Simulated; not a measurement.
BH$_{5}$O$_{3}$: several calculations on one system

Part 1: Relaxation

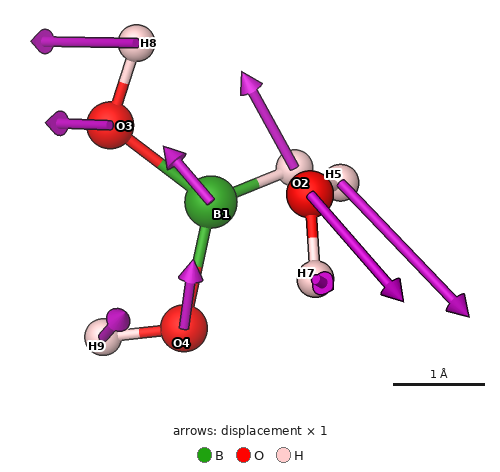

A relaxation of BH$_{5}$O$_{3}$ (started from a transition state, displaced along its imaginary mode). The starting structure is drawn; purple arrows show the displacements, at their true length. The two geometries are superimposed by the best rigid fit.

Style: ball-and-stick. Shown at a tilt.

The calculation used an electronic-structure code, RKS PBE0-D4/def2-TZVP.

Input file:
```yaml
crystal:
  periodic: [false, false, false]
  atoms:
    - {symbol: B, position_ang: [-0.307337, -0.178236, 0.234970]}
    - {symbol: O, position_ang: [1.318605, 0.514990, -0.179359]}
    - {symbol: O, position_ang: [-0.463287, -1.374305, -0.505553]}
    - {symbol: O, position_ang: [-1.162409, 0.886389, -0.157130]}
    - {symbol: H, position_ang: [1.129999, 0.420921, 0.618941]}
    - {symbol: H, position_ang: [0.089233, -0.188730, 1.314394]}
    - {symbol: H, position_ang: [1.098703, 1.405336, -0.516741]}
    - {symbol: H, position_ang: [0.282392, -1.985229, -0.348944]}
    - {symbol: H, position_ang: [-1.985799, 0.498863, -0.460479]}
basis:
  gaussian: {orbitals: def2-TZVP}
hamiltonian: {xc: pbe0, dispersion: d4}
relax: {f_tol: 0.005, max_steps: 200}
```

Q: Describe the change and its energy.

A: H5 moves most after the best rigid fit: 2.16 Å. Largest moves by element: H 2.16 Å, O 1.67 Å, B 0.84 Å. Among the contacts that change: B1–H5 1.604 → 4.178 Å, B1–O2 1.815 → 3.840 Å, O2–H5 0.826 → 0.959 Å, B1–O3 1.415 → 1.358 Å. Bond angles that change, for instance: H5–O2–H7 112.7° → 104.9°, B1–O4–H9 107.5° → 112.8°, O3–B1–O4 115.0° → 118.7°. Among other motions, groups turn about B1–O4 by about 45°, B1–O3 by about 25°. After 34 accepted moves (38 points after the start) the energy has fallen by 1.932 eV. The largest force component goes from 13 to 0.0024 eV/Å. The line search rejected the trial steps at points 8, 14, 23, 36 of the run, counted from 0. The forces were under the threshold at step 35 (counted from 0), but the run went on from there.

Part 2: Relaxation

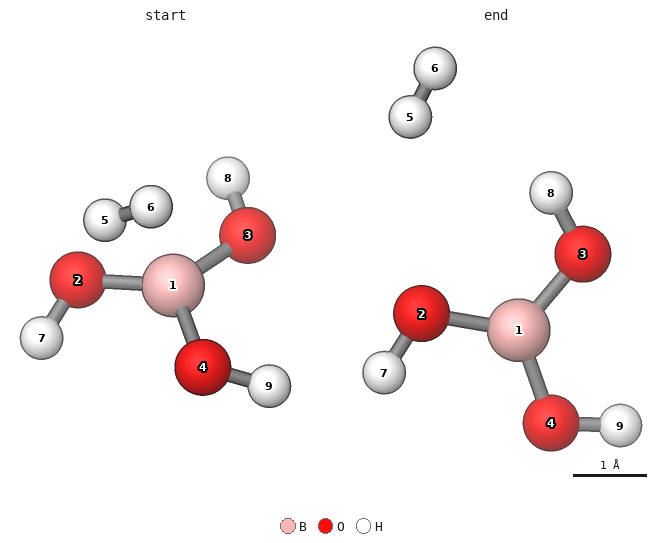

The structure of BH$_{5}$O$_{3}$ (started from a transition state, displaced along its imaginary mode) before (left) and after (right) a relaxation, at one scale.

Style: ball-and-stick. Shown at a tilt.

These are results of an electronic-structure code, RKS PBE0-D4/def2-TZVP, not measurements.

The input:
```yaml
crystal:
  periodic: [false, false, false]
  atoms:
    - {symbol: B, position_ang: [-0.089124, -0.025968, -0.169749]}
    - {symbol: O, position_ang: [1.156061, 0.471622, -0.421386]}
    - {symbol: O, position_ang: [-0.429702, -1.362437, -0.419203]}
    - {symbol: O, position_ang: [-1.160909, 0.869714, -0.140836]}
    - {symbol: H, position_ang: [0.827152, 0.212117, 1.092950]}
    - {symbol: H, position_ang: [0.273373, -0.118644, 1.475620]}
    - {symbol: H, position_ang: [1.135530, 1.425063, -0.607469]}
    - {symbol: H, position_ang: [0.288728, -1.972162, -0.390332]}
    - {symbol: H, position_ang: [-2.001010, 0.500695, -0.419495]}
basis:
  gaussian: {orbitals: def2-TZVP}
hamiltonian: {xc: pbe0, dispersion: d4}
relax: {f_tol: 0.005, max_steps: 200}
```

### Summarise the run.

The atom that moves furthest after the best rigid fit is H6 (2.11 Å). By element the largest moves are H 2.11 Å, O 1.23 Å, B 0.65 Å. Some distances before and after: B1–H6 1.687 → 3.815 Å, B1–H5 1.578 → 3.328 Å, B1–O3 1.402 → 1.365 Å, B1–O4 1.397 → 1.366 Å. Bond angles that change, for instance: O3–B1–O4 115.4° → 120.2°, B1–O3–H8 115.2° → 112.2°, O2–B1–O3 122.5° → 120.0°. Over 44 accepted moves (48 points after the start) the energy falls by 33.9 kcal/mol. Largest force component: 2.7 eV/Å at the start, 0.0022 eV/Å at the end. The line search rejected the trial steps at points 23, 24, 34, 37 of the run, counted from 0. The forces were under the threshold at step 21 (counted from 0), but the run went on from there. The run took of the order of 4 core-minutes on a shared host.

Part 3: Reaction

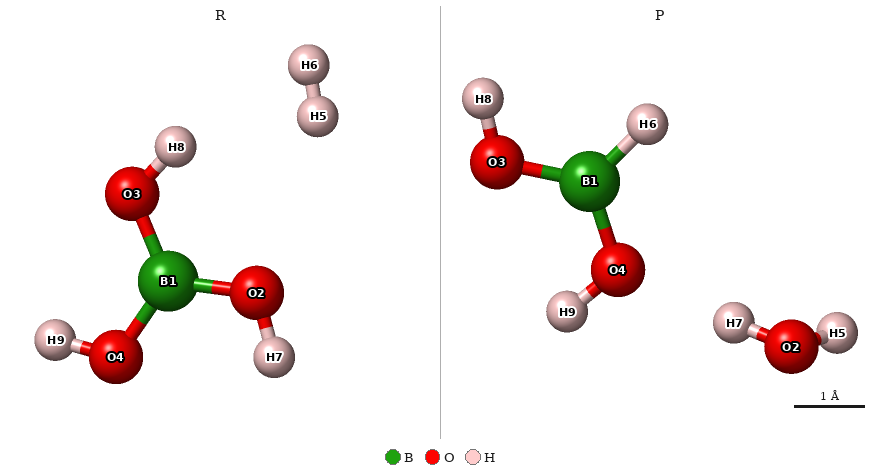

Reactant (R) and product (P) of one elementary step of BH₅O₃. A ball-and-stick model, seen at a tilt.

Stationary points at PBE0-D4/def2-TZVP, single-point energies with CCSD(T)/CBS, CAM-B3LYP-D4, B3LYP-D4, wB97M-V (def2-TZVPP where no basis is named). The energies are electronic, without zero-point or thermal terms, and both ends are the minima reached downhill from the saddle, with any fragments still in contact. CCSD(T)/CBS stands for a frozen-core estimate: MP2 correlation extrapolated from def2-TZVPP and def2-QZVPP, CCSD(T) minus MP2 from the smaller set.

Question: Predict the saddle point between them and the barrier.

Answer: Counted by bonded pieces, R holds BH₃O₃ + H₂ and P holds BH₃O₂ + H₂O. From R over the saddle to P, bonds form: B1–H6 (3.81 → 1.42 → 1.20 Å), O2–H5 (2.72 → 1.20 → 0.96 Å). Bonds break: B1–O2 (1.37 → 1.59 → 3.84 Å), H5–H6 (0.75 → 1.07 → 4.06 Å). The saddle has one imaginary mode, 1402i cm⁻¹. With CCSD(T)/CBS the barrier is 2.50 eV from R and 1.61 eV from P, and P lies 0.88 eV above R.

| level | barrier from R (eV) | barrier from P (eV) | P less R (eV) |
| --- | --- | --- | --- |
| CCSD(T)/CBS | 2.50 | 1.61 | 0.88 |
| CAM-B3LYP-D4 | 2.45 | 1.54 | 0.91 |
| B3LYP-D4 | 2.46 | 1.56 | 0.90 |
| wB97M-V | 2.39 | 1.48 | 0.92 |

Against CCSD(T)/CBS, B3LYP-D4 comes closest on the barrier from R (−0.04 eV) and wB97M-V misses most (−0.10 eV).

The saddle point in the same view, with dashed sticks for the bonds that form or break:

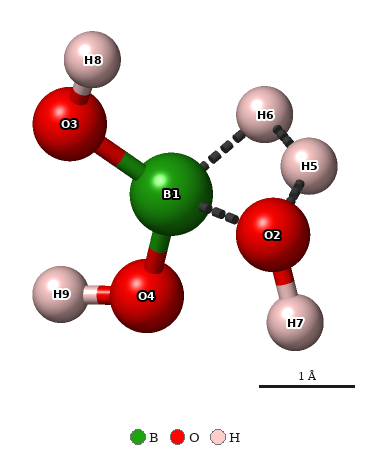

Limits of the set-up: the start holds two separate molecules, 2.2 Å apart at their closest, whose relative position is a soft coordinate.
